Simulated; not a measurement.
Molecular dynamics of C₄H₇F₃ (part 3 of 3)

C₄H₇F₃, SMILES FCCCC(F)F; RKS PBE-d3bj/6-31G*. The geometry comes from this level: PBE0-D4/def2-TZVP.

Geometry of the input (Å):
```
F  -0.2274  0.9160  -1.8441
C  -0.6367  -0.3783  -1.5529
C  0.1137  -0.9287  -0.3675
C  -0.1369  -0.1967  0.9446
C  0.5627  1.1329  1.0581
F  0.2957  1.6771  2.2771
F  1.9113  0.9556  0.9901
H  -0.4575  -0.9845  -2.4452
H  -1.7143  -0.3408  -1.3600
H  1.1846  -0.9463  -0.5889
H  -0.1973  -1.9724  -0.2542
H  0.2122  -0.8011  1.7866
H  -1.2074  -0.0233  1.0917
H  0.2847  1.8611  0.2936
```

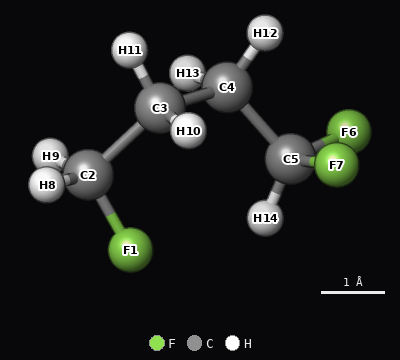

Figure 1. The geometry at step 25 of the log (ball-and-stick view, seen at a tilt; atoms are numbered from 1 in the order of the input).

**Trajectory as extended XYZ, continued**
```
14
Properties=species:S:1:pos:R:3:forces:R:3 step=20 time_fs=10.0 energy=-12398.68063 temperature=347.3
F    -0.2218    0.8995   -1.8720   -0.4586   0.5929   0.1137
C    -0.7148   -0.3921   -1.6570    1.3058  -0.2295   1.3891
C     0.1348   -0.9829   -0.4144   -1.8970  -0.0629   0.5324
C    -0.0937   -0.2314    0.9767    0.3856   0.9111  -1.4246
C     0.5604    1.2123    1.0687   -1.2605  -1.9376   0.7264
F     0.3417    1.7325    2.3513   -0.4550   0.0898  -0.9110
F     1.8756    0.9470    1.0317    1.6412   0.3688  -0.5727
H    -0.4449   -0.9100   -2.5732   -0.0032  -0.7784  -0.3269
H    -1.8456   -0.4057   -1.5717    0.8956   0.1659   0.4151
H     1.1920   -1.0735   -0.6618    0.3356   0.2701  -0.2939
H    -0.2264   -2.0261   -0.2160    0.1386   0.3439  -0.2822
H     0.2282   -0.7928    1.8694    0.4663  -0.0954  -0.2718
H    -1.1610   -0.1992    1.0598   -1.2412   0.4837   0.2780
H     0.2525    1.9100    0.2487    0.1467  -0.1226   0.6283
14
Properties=species:S:1:pos:R:3:forces:R:3 step=21 time_fs=10.5 energy=-12398.72676 temperature=376.7
F    -0.2219    0.9001   -1.8731   -0.4818   0.4637   0.0722
C    -0.7162   -0.3936   -1.6618    1.6908  -0.2504   1.4615
C     0.1331   -0.9869   -0.4152   -1.7064   0.3453   0.3524
C    -0.0925   -0.2318    0.9770    0.1251   0.9908  -1.5637
C     0.5558    1.2128    1.0698   -0.8773  -2.1121   1.0094
F     0.3436    1.7356    2.3544   -0.4833   0.0312  -0.9487
F     1.8767    0.9468    1.0332    1.4566   0.3924  -0.5781
H    -0.4507   -0.9247   -2.5730    0.0310  -0.6757  -0.3228
H    -1.8308   -0.4089   -1.5712    0.4629   0.1992   0.4286
H     1.1905   -1.0718   -0.6747    0.2650   0.2605  -0.2171
H    -0.2248   -2.0192   -0.2223    0.0398   0.0261  -0.1989
H     0.2427   -0.7916    1.8601    0.4262  -0.1544  -0.1420
H    -1.1666   -0.1941    1.0585   -0.9748   0.4097   0.3040
H     0.2564    1.9102    0.2636    0.0262   0.0737   0.3433
14
Properties=species:S:1:pos:R:3:forces:R:3 step=22 time_fs=11.0 energy=-12398.75584 temperature=395.4
F    -0.2220    0.9007   -1.8742   -0.5017   0.3308   0.0297
C    -0.7172   -0.3953   -1.6663    2.1384  -0.2963   1.4762
C     0.1311   -0.9908   -0.4160   -1.4608   0.7867   0.1526
C    -0.0912   -0.2320    0.9769   -0.2016   1.0571  -1.6726
C     0.5510    1.2129    1.0712   -0.4824  -2.2887   1.3038
F     0.3453    1.7388    2.3573   -0.5120  -0.0323  -0.9797
F     1.8780    0.9466    1.0345    1.2693   0.4124  -0.5817
H    -0.4566   -0.9411   -2.5736    0.0512  -0.5405  -0.2718
H    -1.8148   -0.4117   -1.5696   -0.0333   0.2298   0.4473
H     1.1895   -1.0694   -0.6882    0.1595   0.2498  -0.1262
H    -0.2231   -2.0123   -0.2290   -0.0694  -0.3221  -0.1093
H     0.2583   -0.7907    1.8506    0.3761  -0.2030  -0.0272
H    -1.1746   -0.1880    1.0579   -0.6326   0.3263   0.3244
H     0.2603    1.9105    0.2793   -0.1009   0.2899   0.0346
14
Properties=species:S:1:pos:R:3:forces:R:3 step=23 time_fs=11.5 energy=-12398.76288 temperature=400.2
F    -0.2222    0.9014   -1.8752   -0.5174   0.1961  -0.0129
C    -0.7178   -0.3970   -1.6705    2.6114  -0.3630   1.4433
C     0.1288   -0.9945   -0.4167   -1.1829   1.2337  -0.0569
C    -0.0900   -0.2320    0.9765   -0.5494   1.1013  -1.7428
C     0.5461    1.2126    1.0729   -0.0902  -2.4449   1.5826
F     0.3471    1.7420    2.3602   -0.5405  -0.1004  -1.0033
F     1.8795    0.9465    1.0358    1.0821   0.4282  -0.5832
H    -0.4623   -0.9588   -2.5749    0.0590  -0.3782  -0.1830
H    -1.7990   -0.4138   -1.5670   -0.5580   0.2568   0.4693
H     1.1890   -1.0665   -0.7019    0.0321   0.2365  -0.0244
H    -0.2216   -2.0062   -0.2361   -0.1790  -0.6714  -0.0199
H     0.2748   -0.7903    1.8410    0.3135  -0.2352   0.0627
H    -1.1841   -0.1811    1.0580   -0.2564   0.2359   0.3402
H     0.2640    1.9116    0.2950   -0.2243   0.5047  -0.2716
14
Properties=species:S:1:pos:R:3:forces:R:3 step=24 time_fs=12.0 energy=-12398.75027 temperature=392.7
F    -0.2224    0.9021   -1.8763   -0.5279   0.0617  -0.0552
C    -0.7178   -0.3987   -1.6744    3.0529  -0.4436   1.3796
C     0.1263   -0.9980   -0.4175   -0.9003   1.6485  -0.2635
C    -0.0890   -0.2318    0.9757   -0.8779   1.1158  -1.7677
C     0.5412    1.2118    1.0748    0.2836  -2.5516   1.8128
F     0.3487    1.7452    2.3629   -0.5682  -0.1732  -1.0189
F     1.8811    0.9465    1.0371    0.8973   0.4395  -0.5824
H    -0.4678   -0.9773   -2.5766    0.0571  -0.1970  -0.0697
H    -1.7845   -0.4154   -1.5633   -1.0578   0.2795   0.4902
H     1.1885   -1.0630   -0.7158   -0.1029   0.2194   0.0839
H    -0.2205   -2.0016   -0.2431   -0.2758  -0.9837   0.0615
H     0.2920   -0.7905    1.8315    0.2363  -0.2466   0.1204
H    -1.1942   -0.1736    1.0590    0.1154   0.1420   0.3519
H     0.2671    1.9138    0.3102   -0.3319   0.6894  -0.5428
14
Properties=species:S:1:pos:R:3:forces:R:3 step=25 time_fs=12.5 energy=-12398.72730 temperature=378.6
F    -0.2227    0.9028   -1.8774   -0.5322  -0.0706  -0.0968
C    -0.7173   -0.4006   -1.6781    3.3921  -0.5300   1.3062
C     0.1236   -1.0011   -0.4182   -0.6409   1.9889  -0.4544
C    -0.0880   -0.2314    0.9746   -1.1562   1.0953  -1.7443
C     0.5363    1.2105    1.0772    0.6244  -2.5768   1.9606
F     0.3503    1.7483    2.3654   -0.5946  -0.2501  -1.0263
F     1.8828    0.9465    1.0382    0.7169   0.4464  -0.5790
H    -0.4732   -0.9964   -2.5784    0.0494  -0.0066   0.0539
H    -1.7724   -0.4163   -1.5584   -1.4663   0.2975   0.5026
H     1.1877   -1.0589   -0.7294   -0.2313   0.1977   0.1941
H    -0.2201   -1.9994   -0.2501   -0.3456  -1.2170   0.1275
H     0.3098   -0.7912    1.8223    0.1433  -0.2352   0.1423
H    -1.2041   -0.1658    1.0608    0.4532   0.0477   0.3598
H     0.2695    1.9177    0.3240   -0.4121   0.8128  -0.7462
14
Properties=species:S:1:pos:R:3:forces:R:3 step=26 time_fs=13.0 energy=-12398.70635 temperature=365.7
F    -0.2231    0.9035   -1.8785   -0.5293  -0.1990  -0.1373
C    -0.7160   -0.4025   -1.6814    3.5594  -0.6133   1.2455
C     0.1207   -1.0039   -0.4191   -0.4288   2.2171  -0.6187
C    -0.0874   -0.2307    0.9732   -1.3653   1.0376  -1.6738
C     0.5316    1.2086    1.0799    0.9215  -2.4935   2.0001
F     0.3518    1.7514    2.3678   -0.6195  -0.3309  -1.0251
F     1.8847    0.9466    1.0393    0.5423   0.4487  -0.5729
H    -0.4785   -1.0155   -2.5802    0.0394   0.1830   0.1741
H    -1.7640   -0.4165   -1.5523   -1.7181   0.3106   0.4972
H     1.1865   -1.0544   -0.7425   -0.3411   0.1716   0.3014
H    -0.2205   -2.0002   -0.2567   -0.3765  -1.3344   0.1721
H     0.3280   -0.7925    1.8134    0.0349  -0.2017   0.1294
H    -1.2128   -0.1578    1.0635    0.7374  -0.0437   0.3639
H     0.2708    1.9235    0.3361   -0.4564   0.8479  -0.8560
14
Properties=species:S:1:pos:R:3:forces:R:3 step=27 time_fs=13.5 energy=-12398.69717 temperature=360.1
F    -0.2236    0.9042   -1.8796   -0.5186  -0.3220  -0.1767
C    -0.7141   -0.4046   -1.6846    3.5073  -0.6845   1.2172
C     0.1178   -1.0062   -0.4201   -0.2802   2.3097  -0.7491
C    -0.0870   -0.2298    0.9714   -1.4966   0.9446  -1.5619
C     0.5270    1.2062    1.0830    1.1705  -2.2880   1.9206
F     0.3532    1.7545    2.3702   -0.6424  -0.4147  -1.0157
F     1.8865    0.9467    1.0403    0.3748   0.4469  -0.5639
H    -0.4838   -1.0341   -2.5815    0.0307   0.3626   0.2798
H    -1.7596   -0.4160   -1.5450   -1.7689   0.3178   0.4651
H     1.1844   -1.0495   -0.7550   -0.4230   0.1413   0.4014
H    -0.2218   -2.0041   -0.2629   -0.3620  -1.3144   0.1931
H     0.3462   -0.7943    1.8049   -0.0862  -0.1494   0.0871
H    -1.2198   -0.1500    1.0671    0.9565  -0.1298   0.3642
H     0.2711    1.9314    0.3461   -0.4619   0.7799  -0.8612
14
Properties=species:S:1:pos:R:3:forces:R:3 step=28 time_fs=14.0 energy=-12398.70242 temperature=363.4
F    -0.2241    0.9048   -1.8808   -0.5002  -0.4388  -0.2145
C    -0.7114   -0.4068   -1.6875    3.2266  -0.7352   1.2346
C     0.1148   -1.0080   -0.4213   -0.2005   2.2652  -0.8429
C    -0.0869   -0.2288    0.9693   -1.5492   0.8210  -1.4181
C     0.5227    1.2034    1.0865    1.3734  -1.9645   1.7305
F     0.3546    1.7575    2.3723   -0.6633  -0.5007  -0.9989
F     1.8885    0.9469    1.0412    0.2149   0.4414  -0.5523
H    -0.4889   -1.0519   -2.5821    0.0257   0.5244   0.3629
H    -1.7594   -0.4146   -1.5366   -1.6110   0.3176   0.4008
H     1.1812   -1.0442   -0.7664   -0.4706   0.1078   0.4904
H    -0.2240   -2.0112   -0.2687   -0.3034  -1.1572   0.1918
H     0.3643   -0.7965    1.7965   -0.2159  -0.0841   0.0238
H    -1.2245   -0.1425    1.0715    1.1052  -0.2086   0.3610
H     0.2703    1.9411    0.3541   -0.4317   0.6118  -0.7692
14
Properties=species:S:1:pos:R:3:forces:R:3 step=29 time_fs=14.5 energy=-12398.71693 temperature=372.6
F    -0.2247    0.9054   -1.8819   -0.4745  -0.5486  -0.2503
C    -0.7081   -0.4092   -1.6901    2.7498  -0.7575   1.3017
C     0.1117   -1.0094   -0.4226   -0.1857   2.1038  -0.9013
C    -0.0871   -0.2275    0.9669   -1.5270   0.6739  -1.2536
C     0.5186    1.2002    1.0904    1.5377  -1.5455   1.4541
F     0.3558    1.7605    2.3744   -0.6821  -0.5877  -0.9755
F     1.8904    0.9472    1.0420    0.0634   0.4328  -0.5382
H    -0.4940   -1.0685   -2.5819    0.0261   0.6625   0.4177
H    -1.7631   -0.4126   -1.5272   -1.2769   0.3079   0.3049
H     1.1770   -1.0387   -0.7768   -0.4802   0.0721   0.5654
H    -0.2269   -2.0210   -0.2740   -0.2095  -0.8853   0.1733
H     0.3818   -0.7989    1.7883   -0.3484  -0.0127  -0.0503
H    -1.2266   -0.1354    1.0768    1.1815  -0.2787   0.3550
H     0.2684    1.9523    0.3602   -0.3742   0.3630  -0.6030
14
Properties=species:S:1:pos:R:3:forces:R:3 step=30 time_fs=15.0 energy=-12398.73109 temperature=381.6
F    -0.2253    0.9059   -1.8831   -0.4424  -0.6512  -0.2836
C    -0.7042   -0.4117   -1.6925    2.1387  -0.7456   1.4144
C     0.1087   -1.0104   -0.4241   -0.2246   1.8610  -0.9278
C    -0.0876   -0.2262    0.9642   -1.4360   0.5114  -1.0806
C     0.5149    1.1967    1.0946    1.6730  -1.0647   1.1243
F     0.3570    1.7633    2.3763   -0.6987  -0.6747  -0.9465
F     1.8924    0.9475    1.0428   -0.0794   0.4219  -0.5221
H    -0.4990   -1.0834   -2.5807    0.0328   0.7723   0.4413
H    -1.7699   -0.4098   -1.5171   -0.8270   0.2873   0.1839
H     1.1716   -1.0330   -0.7857   -0.4506   0.0353   0.6242
H    -0.2303   -2.0329   -0.2789   -0.0939  -0.5362   0.1440
H     0.3985   -0.8013    1.7798   -0.4771   0.0578  -0.1250
H    -1.2259   -0.1291    1.0829    1.1849  -0.3390   0.3472
H     0.2656    1.9644    0.3649   -0.2999   0.0643  -0.3937
```

**Results in brief**

| quantity | value |
| --- | --- |
| outcome | finished |
| mean temperature over the second half | 343 K |
| trajectory | 30 steps, 15 fs |
| ensemble | nvt_nose_hoover |
| temperature in the input | 700 K |
| time step | 0.5 fs |
| potential energy (last step) | −12398.7311 eV |
| mean-field energy (last step) | −12398.4733 eV |
| dispersion energy (last step) | −0.2578 eV |
| SCF solution under orbital rotations (last step) | stable |
| largest force (length of the vector) (last step) | 2.670 eV/Å |
| dipole moment (last step) | 3.12 D |
| hardware | 4 threads of Arm Neoverse V2, 23 GiB of memory available, shared host |
| wall time | 43 s (CPU time 2.7 min) |
| peak memory | 0.62 GiB |

**Notes**

So short a trajectory is not equilibrated. The mean temperature stays far from the 700 K of the thermostat over the second half: the run isn't equilibrated.
